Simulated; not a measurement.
System: ScAgTe₂, space group R-3m (No. 166) (cell built by us, not taken from a database).

The given structure:
```xyz
4
Lattice="2.1060 1.2159 7.0056 -2.1060 1.2159 7.0056 0.0000 -2.4318 7.0056" Properties=species:S:1:pos:R:3 pbc="T T T"
Ag    2.1060    1.2159    7.0056
Sc    0.0000    0.0000   10.5084
Te    0.0000    0.0000    5.1815
Te    0.0000    0.0000   15.8354
```

Calculation: Born effective charges by linear response at the zone centre, in units of the proton charge, Cartesian axes of the given cell; DFT, PBE, plane waves, PAW. Level: PBE, no spin polarisation.

periodic directions 3; potentials PAW; wave cutoff 420 eV; k mesh 6×6×6.

Predict the mean Born effective charge of each atom. The cases: Ag; Sc; Te 1; Te 2.

The largest in size is that of Sc, 4.27 e, and the charges add up to 0.00 e. Sc is the most anisotropic: its diagonal components run from 2.63 to 5.09 e. The Born charge xx, in e, is 1.763 for Ag, 5.088 for Sc, −3.425 for Te 1 and −3.425 for Te 2. The Born charge zz, in e, is 2.082 for Ag, 2.630 for Sc, −2.356 for Te 1 and −2.356 for Te 2.

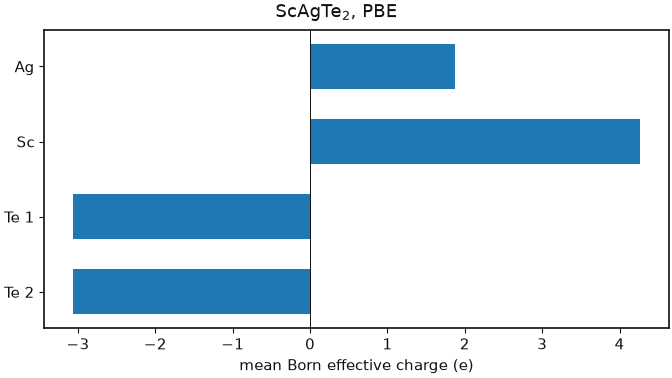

The run behind this (4 atoms in its input) took 5.1 min on 2 threads of Arm Neoverse V1, with a peak memory of 2 GiB. The command was `dft run input.yaml --threads 2 --pin off --max-ram 2211MiB --backend cpu --events-out ev --progress --plain --runs-dir out`. The host was shared with other jobs. The program was a development build.
